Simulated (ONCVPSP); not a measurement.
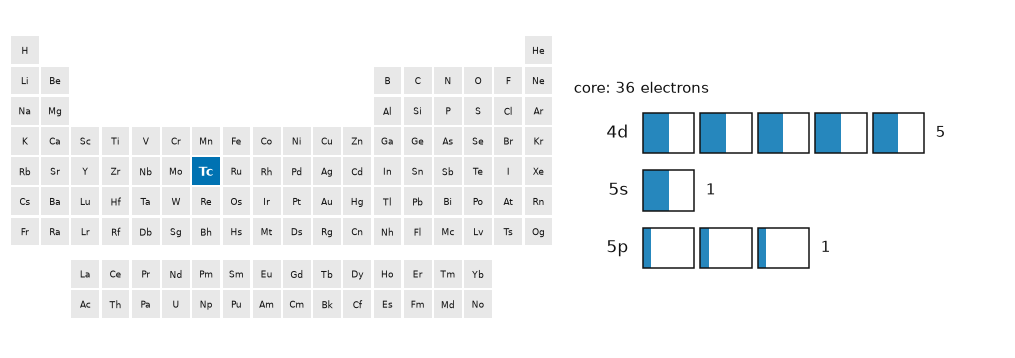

Left, the place of technetium in the periodic table; right, the valence shells of the reference configuration: a box for each of the 2l + 1 orbitals, shaded by the share of the shell that is filled, with the electron count at the right. The shells are those of the unaltered input.

# Pseudopotential generation, with input and output: Tc

System: technetium (Tc, Z = 43), core [Kr], reference valence 4d5 5s1 5p1, valence charge 7. (This line and the method describe the unaltered input from which the odd one was made.)
Method: ONCV potential, revPBE, scalar-relativistic, made with ONCVPSP 4.0.1.

What the run reported:

| quantity | value |
| --- | --- |
| outcome | ended with an error |
| hardware | 1 CPU thread, shared host |

What went wrong:

One thing in this input was made wrong on purpose: nproj of l = 0 set to 0. The generator stopped with the message “qroots: ERROR - failed to find nroot roots”.

Input file:
```
# ATOM AND REFERENCE CONFIGURATION
# atsym  z   nc   nv     iexc    psfile
  Tc 43.00    8    3  -102130      upf
#
#   n    l    f
    1    0    2.00
    2    0    2.00
    2    1    6.00
    3    0    2.00
    3    1    6.00
    3    2   10.00
    4    0    2.00
    4    1    6.00
    4    2    5.00
    5    0    1.00
    5    1    1.00
#
# PSEUDOPOTENTIAL AND OPTIMIZATION
# lmax
    2
#
#   l,   rc,      ep,       ncon, nbas, qcut
    0    2.60    0.00    5    9    2.70
    1    2.75    0.00    5    9    3.20
    2    1.90    0.00    4    9    8.90
#
# LOCAL POTENTIAL
# lloc, lpopt,  rc(5),   dvloc0
    4    5    1.40    6.00
#
# VANDERBILT-KLEINMAN-BYLANDER PROJECTORs
# l, nproj, debl
    0    0    3.60
    1    2    2.90
    2    2    1.20
#
# MODEL CORE CHARGE
# icmod, fcfact, rcfact
    1    0.25    0.00
#
# LOG DERIVATIVE ANALYSIS
# epsh1, epsh2, depsh
   -2.00    5.00    0.02
#
# OUTPUT GRID
# rlmax, drl
    6.00    0.01
#
# TEST CONFIGURATIONS
# ncnf
    4
# nvcnf
#   n    l    f
    3
    4    2    5.00
    5    0    2.00
    5    1    0.00
#
    3
    4    2    5.00
    5    0    1.00
    5    1    0.00
#
    3
    4    2    5.00
    5    0    0.00
    5    1    0.00
#
    3
    4    2    5.00
    5    0    0.00
    5    1    1.00
#
```

Run as:
```bash
oncvpsp.x < Tc.dat > Tc.out
```

Output (extracts):
```
ONCVPSP  (Optimized Norm-Conservinng Vanderbilt PSeudopotential)
scalar-relativistic version 4.0.1

#   n    l    f        energy (Ha)
    1    0    2.00    -7.6700159E+02
    2    0    2.00    -1.0947471E+02
    2    1    6.00    -9.7971728E+01
    3    0    2.00    -1.9115417E+01
    3    1    6.00    -1.5339616E+01
    3    2   10.00    -9.2340649E+00
    4    0    2.00    -2.7499291E+00
    4    1    6.00    -1.7199468E+00
    4    2    5.00    -2.9433025E-01
    5    0    1.00    -2.1651637E-01
    5    1    1.00    -7.5130499E-02

Reference configufation results
  iterations    27
  all-electron total energy (Ha)   -4.28565823D+03

Begin loop to  construct optimized pseudo wave functions
and semi-local pseudopoentials for all angular momenta
qroots: ERROR - failed to find nroot roots
```

The ONCVPSP run behind this lasted 0.23 s of wall time on one thread (processor not recorded).
